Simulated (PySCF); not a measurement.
# C5H9BO2: runs on many settings, part 2 of 2

PySCF 2.14.0. Atoms count from 0.

## 6. Indirect couplings: revPBE/6-31G

Job settings and geometry (Å):

```
{"job": {"kind": "j", "xc": "revPBE", "basis": "6-31G"}, "charge": 0, "multiplicity": 1}
C     -1.452004     2.988425    -0.245403
C     -0.982977     1.887998    -0.128823
B     -0.434230     0.460175     0.034582
O     -1.234244    -0.637314     0.147150
C     -2.636410    -0.587068     0.156627
O      0.905808     0.320367     0.064048
C      1.551945    -0.926296     0.219239
C      2.882174    -0.721613     0.931525
H     -1.838605     3.961308    -0.349100
H     -2.999129    -0.653834     1.186728
H     -3.009544     0.338679    -0.288972
H     -3.009354    -1.444105    -0.408211
H      1.719833    -1.353868    -0.777448
H      0.911796    -1.613859     0.782992
H      2.715512    -0.313164     1.924861
H      3.497791    -0.023316     0.371103
H      3.404639    -1.670485     1.018655
```

Method: revPBE/6-31G indirect spin-spin coupling, non-relativistic, gas phase.

Standard output:

```text
coarse grid: 14272 points
cycle   1  E = -370.9697710805  dE =  9.326e-01  |g| = 8.918e-01  |ddm| = 4.038e+00
cycle   2  E = -370.5269307196  dE =  4.428e-01  |g| = 1.698e+00  |ddm| = 2.660e+00
cycle   3  E = -371.1211016612  dE = -5.942e-01  |g| = 3.050e-01  |ddm| = 1.941e+00
cycle   4  E = -371.1411626124  dE = -2.006e-02  |g| = 1.471e-01  |ddm| = 3.775e-01
cycle   5  E = -371.1458205851  dE = -4.658e-03  |g| = 6.237e-02  |ddm| = 1.848e-01
cycle   6  E = -371.1467519110  dE = -9.313e-04  |g| = 1.597e-02  |ddm| = 5.843e-02
cycle   7  E = -371.1468031453  dE = -5.123e-05  |g| = 6.458e-03  |ddm| = 1.844e-02
cycle   8  E = -371.1468113987  dE = -8.253e-06  |g| = 1.524e-03  |ddm| = 6.413e-03
final grid: 138016 points
cycle   9  E = -371.0542825165  dE =  2.040e-05  |g| = 2.126e-02  |ddm| = 3.605e-02
cycle  10  E = -371.0540288188  dE =  2.537e-04  |g| = 4.124e-02  |ddm| = 4.867e-02
cycle  11  E = -371.0543710593  dE = -3.422e-04  |g| = 5.991e-03  |ddm| = 3.479e-02
cycle  12  E = -371.0543795301  dE = -8.471e-06  |g| = 2.233e-03  |ddm| = 7.043e-03
cycle  13  E = -371.0543807825  dE = -1.252e-06  |g| = 2.294e-04  |ddm| = 1.929e-03
cycle  14  E = -371.0543807965  dE = -1.403e-08  |g| = 6.824e-05  |ddm| = 3.582e-04
cycle  15  E = -371.0543807974  dE = -8.756e-10  |g| = 4.282e-05  |ddm| = 9.241e-05
cycle  16  E = -371.0543807978  dE = -3.706e-10  |g| = 4.835e-06  |ddm| = 4.056e-05
converged SCF energy = -371.0543807978

Indirect spin-spin couplings (Hz)
  i      j    bonds     total        FC       PSO       DSO        SD
  0 C    1 C    1    141.089   138.290     2.695     0.105         -
  0 C    2 B    2     23.528    22.139     1.171    -0.100     0.319
  0 C    3 O    3     -0.597    -0.542    -0.089     0.034         -
  0 C    4 C    4      0.379     0.389     0.014    -0.024         -
  0 C    5 O    3     -3.840    -3.755    -0.113     0.028         -
  0 C    6 C    4      0.532     0.557     0.043    -0.068         -
  0 C    8 H    1    215.493   215.655    -0.745     0.584         -
  0 C   12 H    5      0.328     0.428     0.126    -0.226         -
  1 C    2 B    1    140.947   141.443    -1.048     0.384     0.167
  1 C    3 O    2     -0.260    -0.293     0.048    -0.015         -
  1 C    4 C    3      2.417     2.402    -0.019     0.033         -
  1 C    5 O    2    -16.753   -16.709    -0.015    -0.029         -
  1 C    6 C    3      3.826     3.850     0.035    -0.059         -
  1 C    7 C    4     -0.421    -0.411     0.022    -0.032         -
  1 C    8 H    2     29.316    27.162     3.327    -1.173         -
  1 C    9 H    4     -0.531    -0.539     0.050    -0.042         -
  1 C   10 H    4      0.278    -0.105    -0.083     0.465         -
  1 C   11 H    4     -0.565    -0.445     0.109    -0.229         -
  1 C   12 H    4     -1.469    -1.369     0.088    -0.188         -
  1 C   13 H    4     -0.749    -0.657     0.102    -0.194         -
  1 C   16 H    5      0.298     0.400     0.098    -0.200         -
  2 B    3 O    1    -14.543   -18.215     4.061    -0.214    -0.175
  2 B    4 C    2      0.443     0.642    -0.150    -0.056     0.008
  2 B    5 O    1    -17.981   -21.603     4.106    -0.215    -0.269
  2 B    6 C    2     -0.738    -0.548    -0.136    -0.042    -0.011
  2 B    7 C    3      3.448     3.470     0.072    -0.090    -0.004
  2 B    8 H    3      3.047     3.127     0.280    -0.431     0.072
  2 B    9 H    3      1.241     1.549    -0.001    -0.306    -0.001
  2 B   10 H    3      4.380     4.421    -0.259     0.219    -0.002
  2 B   11 H    3      6.124     6.528     0.155    -0.577     0.018
  2 B   12 H    3      1.439     1.686    -0.011    -0.235    -0.002
  2 B   13 H    3      2.900     3.045    -0.284     0.154    -0.015
  2 B   14 H    4     -0.234    -0.145     0.063    -0.160     0.008
  2 B   15 H    4     -0.358    -0.178     0.152    -0.346     0.014
  2 B   16 H    4      1.111     1.345     0.174    -0.411     0.003
  3 O    4 C    1     14.138    15.363    -1.093    -0.132         -
  3 O    6 C    3     -3.786    -3.898     0.137    -0.026         -
  3 O    7 C    4      0.263     0.237     0.005     0.021         -
  3 O    8 H    4      0.474     0.285     0.041     0.148         -
  3 O    9 H    2     -3.564    -2.983    -0.664     0.083         -
  3 O   10 H    2     -0.755    -0.322    -0.527     0.095         -
  3 O   11 H    2     -7.972    -7.391    -0.653     0.072         -
  3 O   13 H    4      0.231     0.353     0.145    -0.266         -
  3 O   15 H    5     -0.349    -0.463    -0.006     0.121         -
  4 C    5 O    3      0.292     0.104     0.141     0.047         -
  4 C    6 C    4      0.204     0.257     0.004    -0.058         -
  4 C    8 H    5     -0.343    -0.210     0.030    -0.164         -
  4 C    9 H    1    149.446   148.244     0.376     0.825         -
  4 C   10 H    1    147.981   146.760     0.355     0.866         -
  4 C   11 H    1    151.105   149.916     0.377     0.813         -
  4 C   12 H    5     -0.195    -0.041     0.057    -0.212         -
  4 C   13 H    5     -0.190    -0.073     0.011    -0.128         -
  5 O    6 C    1     16.553    17.507    -0.799    -0.155         -
  5 O    7 C    2     -7.185    -7.239     0.065    -0.011         -
  5 O    8 H    4      0.738     0.616    -0.003     0.125         -
  5 O   10 H    4      0.172    -0.032     0.074     0.130         -
  5 O   11 H    4      0.186    -0.004     0.026     0.164         -
  5 O   12 H    2     -3.349    -2.819    -0.562     0.033         -
  5 O   13 H    2     -0.986    -0.613    -0.415     0.042         -
  5 O   14 H    3     -1.588    -1.432    -0.117    -0.040         -
  5 O   15 H    3     -1.599    -1.428    -0.116    -0.055         -
  5 O   16 H    3    -10.827   -11.007    -0.049     0.229         -
  6 C    7 C    1     46.391    46.632    -0.440     0.199         -
  6 C    8 H    5     -0.190    -0.015     0.059    -0.235         -
  6 C    9 H    5     -0.211    -0.078     0.032    -0.164         -
  6 C   11 H    5     -0.173    -0.057     0.022    -0.139         -
  6 C   12 H    1    156.626   155.305     0.246     1.076         -
  6 C   13 H    1    156.711   155.354     0.242     1.115         -
  6 C   14 H    2     -6.132    -6.082     0.056    -0.107         -
  6 C   15 H    2     -6.514    -6.469     0.066    -0.110         -
  6 C   16 H    2      1.172     1.098     0.183    -0.110         -
  7 C   12 H    2     -2.493    -2.424     0.110    -0.179         -
  7 C   13 H    2     -2.188    -2.111     0.084    -0.162         -
  7 C   14 H    1    141.490   139.707     1.038     0.746         -
  7 C   15 H    1    142.254   140.501     1.013     0.740         -
  7 C   16 H    1    136.685   134.814     1.156     0.716         -
  8 H    9 H    6     -0.555    -0.058     0.166    -0.663         -
  8 H   10 H    6     -0.170     0.068    -0.106    -0.132         -
  8 H   11 H    6     -0.667    -0.030     0.283    -0.921         -
  8 H   12 H    6     -0.910    -0.339     0.236    -0.808         -
  8 H   13 H    6     -0.710    -0.081     0.269    -0.898         -
  8 H   14 H    7     -0.324     0.005     0.108    -0.437         -
  8 H   15 H    7     -0.317     0.003     0.104    -0.424         -
  8 H   16 H    7     -0.466    -0.012     0.234    -0.688         -
  9 H   10 H    2    -16.226   -14.922     0.912    -2.216         -
  9 H   11 H    2    -16.524   -15.143     1.037    -2.418         -
  9 H   12 H    6     -0.499     0.126     0.314    -0.939         -
  9 H   14 H    7     -0.175     0.000     0.058    -0.233         -
  9 H   15 H    7     -0.481    -0.010     0.268    -0.739         -
  9 H   16 H    7     -0.345    -0.001     0.197    -0.541         -
 10 H   11 H    2    -15.642   -14.218     0.928    -2.352         -
 10 H   12 H    6     -0.534     0.011     0.259    -0.803         -
 10 H   13 H    6     -0.739    -0.073     0.309    -0.975         -
 10 H   14 H    7     -0.410    -0.003     0.230    -0.637         -
 10 H   15 H    7     -0.452     0.008     0.269    -0.730         -
 10 H   16 H    7     -0.499    -0.009     0.306    -0.795         -
 11 H   12 H    6     -0.229     0.028     0.056    -0.313         -
 11 H   14 H    7     -0.423    -0.000     0.231    -0.653         -
 11 H   15 H    7     -0.486    -0.006     0.276    -0.757         -
 11 H   16 H    7     -0.348    -0.006     0.200    -0.542         -
 12 H   13 H    2    -15.848   -15.021     0.844    -1.671         -
 12 H   14 H    3     11.657    13.397     1.045    -2.784         -
 12 H   15 H    3      4.249     4.512     0.152    -0.415         -
 12 H   16 H    3      1.815     2.033     0.143    -0.361         -
 13 H   14 H    3      4.698     4.894     0.081    -0.276         -
 13 H   15 H    3     11.658    13.377     1.009    -2.729         -
 13 H   16 H    3      1.457     1.691     0.116    -0.350         -
 14 H   15 H    2    -17.694   -16.349     1.070    -2.415         -
 14 H   16 H    2    -18.160   -16.697     1.115    -2.578         -
 15 H   16 H    2    -18.239   -16.775     1.134    -2.599         -
```

Wall time 18 s (1 thread of Arm Neoverse V1, shared host); peak memory 0.48 GiB.

This basis has no tight s functions, so the Fermi-contact terms are rough.

Couplings of 1 Hz or more over one to four bonds, nine at most for each number, with means over like pairs (isotopes 11B, 13C, 1H, 17O):

```tsv
pair	bonds	J (Hz)	Fermi contact (Hz)	dihedral (°)
C0–H8	1	215.5	215.7	–
C6–H12	1	156.7	155.3	–
C4–H9	1	149.5	148.3	–
C0–C1	1	141.1	138.3	–
C1–B2	1	140.9	141.4	–
C7–H14	1	140.1	138.3	–
C6–C7	1	46.4	46.6	–
B2–O5	1	-18.0	-21.6	–
O5–C6	1	16.6	17.5	–
C1–H8	2	29.3	27.2	–
C0–B2	2	23.5	22.1	–
H14–H15	2	-18.0	-16.6	–
C1–O5	2	-16.8	-16.7	–
H9–H10	2	-16.1	-14.8	–
H12–H13	2	-15.8	-15.0	–
O5–C7	2	-7.2	-7.2	–
O3–H9	2	-4.1	-3.6	–
C6–H14	2	-3.8	-3.8	–
H12–H14	3	5.9	6.7	–
O5–H14	3	-4.7	-4.6	–
B2–H9	3	3.9	4.2	–
C0–O5	3	-3.8	-3.8	–
C1–C6	3	3.8	3.9	179
O3–C6	3	-3.8	-3.9	-1
B2–C7	3	3.4	3.5	-150
B2–H8	3	3.0	3.1	–
C1–C4	3	2.4	2.4	-1
C1–H12	4	-1.1	-1.0	–
```

Means hide unlike values in this fixed geometry: O3–H9 from -8.0 to -0.8 Hz; C6–H14 from -6.5 to 1.2 Hz; H12–H14 from 1.5 to 11.7 Hz. They hold only if the pairs exchange fast.

The spin-dipole term was solved for some atoms only; pairs without it lack that part.

The response was solved for the nuclei of B, C, H alone, so couplings that need other nuclei can be missing.

Quadrupole couplings from the field gradients of the same density:

```tsv
atom	isotope	eQq/h (MHz)	η
O3	17O	-9.050	0.05
O5	17O	-8.602	0.02
B2	11B	1.630	0.63
```

Joined with the shifts from before (PBE0/pcSseg-1, unscaled), the couplings predict the line list below for 400 MHz. Couplings to quadrupolar nuclei are left out.

1H NMR δ 4.18 (q, J = 5.9 Hz, 2H), 4.14 (s, 3H), 1.91 (s, 1H), 1.27 (t, J = 5.9 Hz, 3H). The letters are first-order; like nuclei with unlike couplings give more lines.

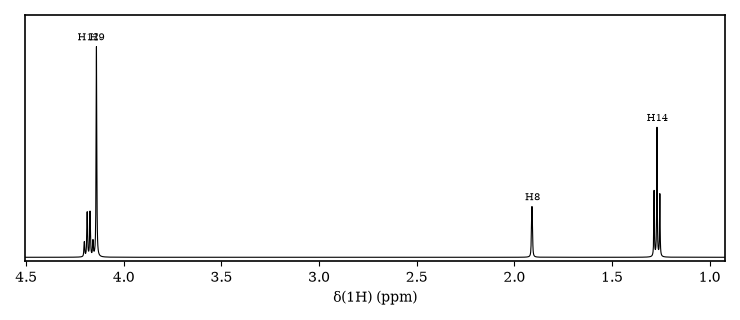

Simulated proton spectrum at 400 MHz, by exact diagonalisation of each spin system; lines 1.2 Hz wide, exchangeable protons uncoupled.

## 7. Run by run: NMR shifts

Isotropic shieldings (ppm) of some atoms, chosen among heavy atoms and hydrogens apart, means over like atoms, with basis size and wall time:

```tsv
run	C0	C1	C4	C7	H12	H8	B2	functions	time
PBE0/pcSseg-1	89.7	99.5	130.3	167.6	27.53	29.81	82.2	181	31 s
PW91/6-31++G** in cyclohexane	110.4	115.9	138.6	175.5	27.36	29.50	91.9	198	29 s
```

## 8. Outcome

This closing draws on all 2 parts.

```
                                                                  quantity                                            value
                                    13C shifts against TMS (PBE0/pcSseg-1)                 97.2, 87.4, 62.4, 56.7, 19.3 ppm
    1H shifts against TMS (PBE0/pcSseg-1, means over atoms taken as alike)                       4.18, 4.14, 1.91, 1.27 ppm
                               11B shifts against BF3·OEt2 (PBE0/pcSseg-1)                                         17.9 ppm
                                    17O shifts against H2O (PBE0/pcSseg-1)                                 143.8, 112.5 ppm
potential on the surface of density 0.002 e/bohr³, 1st and 99th percentile                               -1.47 V and 1.34 V
                                           lowest singlet (PBE0/def2-SVPD)                      5.79 eV (214 nm), f = 0.000
                                  brightest single state of those computed                      state 3, 6.92 eV, f = 0.086
                                                            lowest triplet                                          4.84 eV
                              largest coupling of the table (revPBE/6-31G)                          1J(C,H) C0–H8, 215.5 Hz
                                              range of the shielding of C0                                89.7 to 110.4 ppm
                                             property runs in this session  5, of which 1 failed and 0 gave unsound results
```

Single values in the summary come from the first sound run of each kind (PBE0/pcSseg-1; PBE0/def2-SVPD; revPBE/6-31G), which need not be the best level. The most deshielded hydrogen is H12, H13 (mean) (hydrogen on an sp3 CH2 bonded to O), at 4.18 ppm: its carbon carries O, which withdraws density. At PBE0/pcSseg-1, counted by nearest atom on the grid, the HOMO lies on O5 27 %; C0, C1 about 24 % each, the LUMO on B2 28 %; C0 25 %. The lowest singlet, at 5.79 eV, is HOMO−1→LUMO 0.91 and is dark; of the 6 states computed, the strongest absorption comes from states 3 to 4 together at 6.92 eV. The lowest triplet lies 0.95 eV below the lowest singlet (triplets in Tamm-Dancoff, singlets in full TDDFT). Of the pairs tabulated at revPBE/6-31G, C0–H8 couples most strongly (215.5 Hz; Fermi contact 215.7 Hz). Couplings across rotatable bonds belong to this one conformer; where others are populated, the observed values are averages. Across the 2 runs the shielding of C0 moves most, between 89.7 (PBE0/pcSseg-1) and 110.4 ppm (PW91/6-31++G** in cyclohexane). Couplings from bases without tight functions are rough.
